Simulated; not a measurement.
Single-point calculation, with input and output: C2HF2In

System: C2HF2In.
Method: RKS SVWN5/def2-mTZVP.

The geometry comes from this level: PBE0-D4/def2-TZVP.

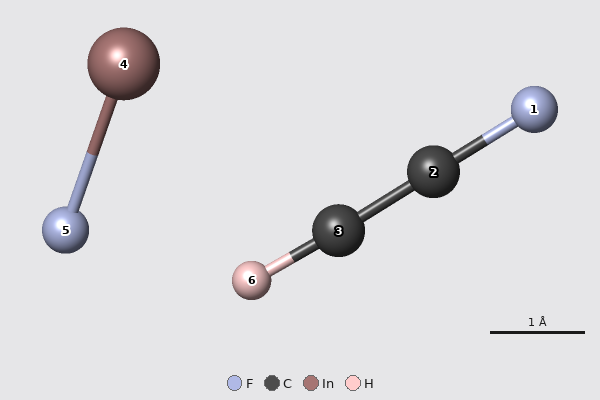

**Figure 1.** The structure as given in the input (ball-and-stick view, seen at a tilt; atoms are numbered from 1 in the order of the input). Sticks mark near contacts.

**Input file**
```yaml
crystal:
  periodic: [true, true, true]
  atoms:
    - {symbol: F, position_ang: [0.526079, -2.556780, 0.731657]}
    - {symbol: C, position_ang: [0.501899, -1.288373, 0.685242]}
    - {symbol: C, position_ang: [0.481317, -0.093465, 0.644540]}
    - {symbol: In, position_ang: [-1.327890, 0.661212, -1.847850]}
    - {symbol: F, position_ang: [-0.576941, 2.239177, -0.833084]}
    - {symbol: H, position_ang: [0.437536, 0.974229, 0.573293]}
basis:
  gaussian: {orbitals: def2-mTZVP, fitting: {mean_field: cc-pVTZ-jkfit}, nuclear_model: gaussian}
hamiltonian: {xc: {name: SVWN5}, pseudopotentials: {relativity: none}}
accuracy: high
```

Run on 2 threads of Arm Neoverse V1, 23 GiB of memory available, shared host.

Command:
```bash
dft run in.yaml --threads 2 --pin off --events-out ev --progress --plain --max-ram 4352MiB
```

**Log**
```
Error: YAML parse error: error: line 2 column 3: crystal: missing field `lattice` (a structure is typed as `lattice` and `atoms`, a molecule's as `atoms` in Å alone, or read from a run's directory, `checkpoint`)
 --> <input>:2:3
  |
1 | crystal:
2 |   periodic: [true, true, true]
  |   ^ crystal: missing field `lattice` (a structure is typed as `lattice` and `atoms`, a molecule's as `atoms` in Å alone, or read from a run's directory, `checkpoint`)
3 |   atoms:
4 |     - {symbol: F, position_ang: [0.526079, -2.556780, 0.731657]}
  |
```

**Outcome**

| quantity | value |
| --- | --- |
| outcome | refused by the program |

This input holds a deliberate fault: periodic. The program refused the input: “YAML parse error: error: line 2 column 3: crystal: missing field `lattice` (a structure is typed as `lattice` and `atoms`, a molecule's as `atoms` in Å alone, or read from a run's directory, `checkpoint`) --> <input>:2:3 | 1 | crystal: 2 | periodic: [true, true, true] | ^ crystal: missing field `lattice` (a structure …”

Timing: the run behind this (6 atoms in its input) lasted 0.05 s of wall time on 2 threads of Arm Neoverse V1. The machine was shared with other jobs. The program was a development build.
